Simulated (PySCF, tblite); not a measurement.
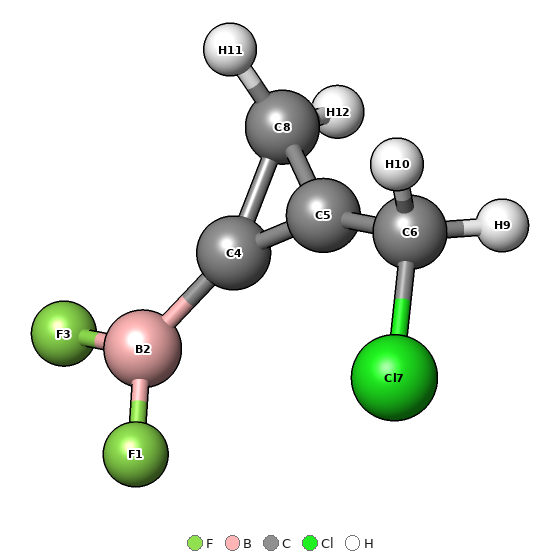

Structure of C₄H₄BClF₂, SMILES FB(F)C1=C(CCl)C1.

Kohn-Sham orbital energies near the frontier, B3LYP/def2-SVPD with PySCF 2.14.0, at a GFN2-xTB geometry (a minimum by its frequencies), isolated molecule; empty levels in grey, levels within 0.03 eV side by side.

### Where do the frontier orbitals lie?

HOMO at −7.70 eV, LUMO at −2.12 eV, 5.59 eV apart.

### List the levels with the atoms that carry most of them (a dash for levels above zero or within 0.03 eV of another, where shares mean little).

| orbital | energy (eV) | Löwdin shares |
| --- | --- | --- |
| LUMO+1 | −0.31 | Cl7 44 %, C6 23 %, C8 8 % |
| LUMO | −2.12 | C5 28 %, C4 23 %, B2 20 % |
| HOMO | −7.70 | C4 31 %, C5 24 %, C8 16 % |
| HOMO−1 | −8.45 | Cl7 49 %, C8 18 %, C5 12 % |
| HOMO−2 | −8.68 | Cl7 81 %, C6 11 % |

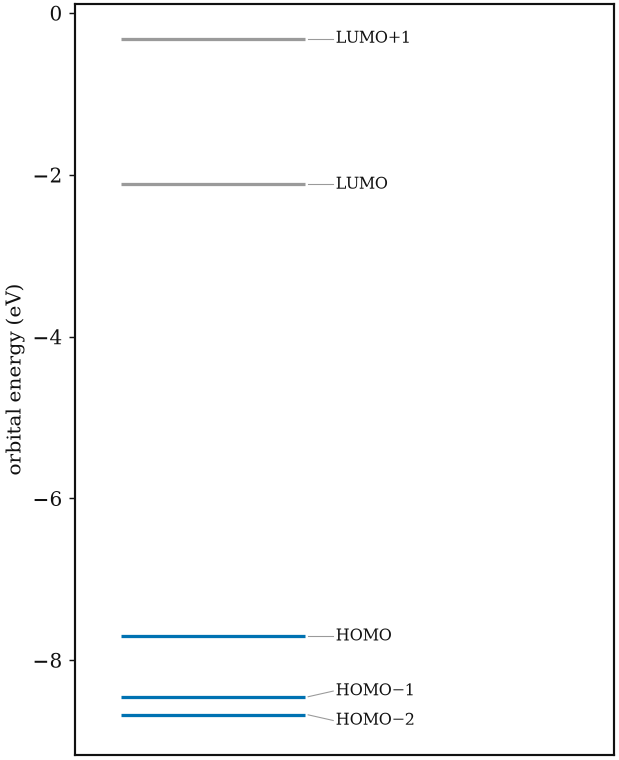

Caveats: the tight-binding geometry is rougher than a DFT one and adds to the error; one conformer of a flexible molecule; empty levels above zero depend strongly on the basis.

Time and hardware: one of the runs behind this, the TDDFT B3LYP/def2-SVPD run (12 atoms in its input), needed 56 s of wall time on one thread (processor not recorded).
